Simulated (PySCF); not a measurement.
**Run report: CH₅AsBN, NMR shielding calculation**

The run: NMR shielding calculation of CH₅AsBN, SMILES N#C[BH2-][AsH3+]. Method and program: common gauge origin PBE0/pcSseg-1 NMR shielding, non-relativistic, gas phase (PySCF 2.14.0).

Some settings of this run were made unusual or wrong on purpose. The geometry comes from this level: GFN2-xTB. Figures and captions count atoms from 1; the log counts them from 0 in places.

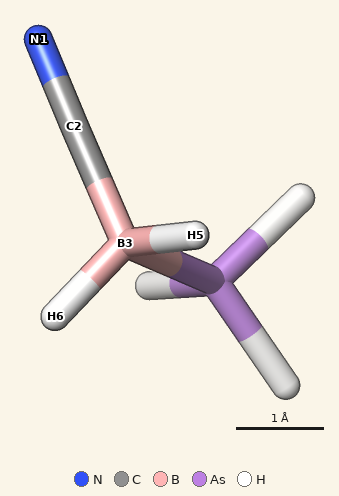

The structure as given in the input (stick view, seen at a tilt; atoms are numbered from 1 in the order of the input). Bond lengths as drawn: As–B 2.08 Å, As–H 1.48 to 1.49 Å, B–C 1.55 Å, B–H 1.19 Å and C–N 1.15 Å.

### The input
```
{"job": {"kind": "nmr", "xc": "PBE0", "basis": "pcSseg-1", "pop": true, "gauge": [2, 0, 0], "scf": {"max_cycle": 77}}, "charge": 0, "multiplicity": 1}
N      1.799047     1.899558     0.569608
C      1.439939     0.919849     0.089676
B      0.899851    -0.395499    -0.535227
As    -1.051198    -0.258784     0.180487
H      0.829860    -0.371518    -1.721301
H      1.367671    -1.379480    -0.060713
H     -1.258341    -0.140123     1.640579
H     -2.173302    -1.216891    -0.037932
H     -1.839966     0.948882    -0.150356
```

The first line tells a small driver script what to run in PySCF; the rest is the geometry in Å.

Run as:
```bash
OMP_NUM_THREADS=1 python <driver script> task.json out
```

### What the program printed
```
final grid: 73344 points
cycle   1  E = -2355.8170633866  dE = -5.033e-01  |g| = 8.148e-01  |ddm| = 2.745e+00
cycle   2  E = -2355.7610489589  dE =  5.601e-02  |g| = 8.811e-01  |ddm| = 1.161e+00
cycle   3  E = -2355.8568562073  dE = -9.581e-02  |g| = 3.489e-01  |ddm| = 7.783e-01
cycle   4  E = -2355.8820318792  dE = -2.518e-02  |g| = 8.650e-02  |ddm| = 2.351e-01
cycle   5  E = -2355.8833677503  dE = -1.336e-03  |g| = 6.803e-03  |ddm| = 5.826e-02
cycle   6  E = -2355.8833759671  dE = -8.217e-06  |g| = 3.063e-03  |ddm| = 1.123e-02
cycle   7  E = -2355.8833790227  dE = -3.056e-06  |g| = 3.852e-04  |ddm| = 3.447e-03
cycle   8  E = -2355.8833790598  dE = -3.713e-08  |g| = 9.426e-05  |ddm| = 4.239e-04
cycle   9  E = -2355.8833790620  dE = -2.189e-09  |g| = 1.569e-05  |ddm| = 8.579e-05
cycle  10  E = -2355.8833790621  dE = -6.321e-11  |g| = 3.305e-06  |ddm| = 2.025e-05
converged SCF energy = -2355.8833790621

GIAO shielding tensors (ppm)
atom      isotropic    diamagn.    paramagn.     s11        s22        s33       span
  0 N      -58.234     377.787    -436.021   -253.652   -233.376    312.328    565.980
  1 C      158.659     501.451    -342.793     -9.895     94.962    390.909    400.804
  2 B      297.471     470.002    -172.531    165.262    356.702    370.450    205.188
  3 As    1701.143    2908.558   -1207.414   1613.120   1652.887   1837.423    224.303
  4 H       96.998     121.260     -24.262     10.617    122.431    157.946    147.329
  5 H      116.208     178.704     -62.497     28.292    152.941    167.390    139.098
  6 H      -28.013     -56.406      28.393   -239.517    -64.029    219.506    459.023
  7 H     -206.878    -323.661     116.782   -377.137   -330.562     87.064    464.201
  8 H     -106.417    -176.454      70.036   -303.010   -180.312    164.070    467.080
```

### What the run reported

- outcome: converged
- total energy: −2355.883379 hartree
- HOMO: −8.63 eV
- LUMO: −0.71 eV
- dipole moment: 6.22 D
- isotropic shielding, N: −58.2 ppm
- isotropic shielding, C: 158.7 ppm
- isotropic shielding, B: 297.5 ppm
- isotropic shielding, As: 1701.1 ppm
- isotropic shielding, H: −206.9 to 116.2 ppm
- hardware: 1 CPU thread, shared host
- wall time: 7 s
- peak memory: 0.51 GiB

### What went wrong

Some settings of this run were drawn to be unusual or wrong; see gauge = [2, 0, 0]. It converged; results that depend on the unusual settings are not reference values. Spin–orbit coupling is left out, which matters for the heavy atoms.

Hardware: one thread of Intel Xeon 6975P-C. The machine was shared with other jobs.
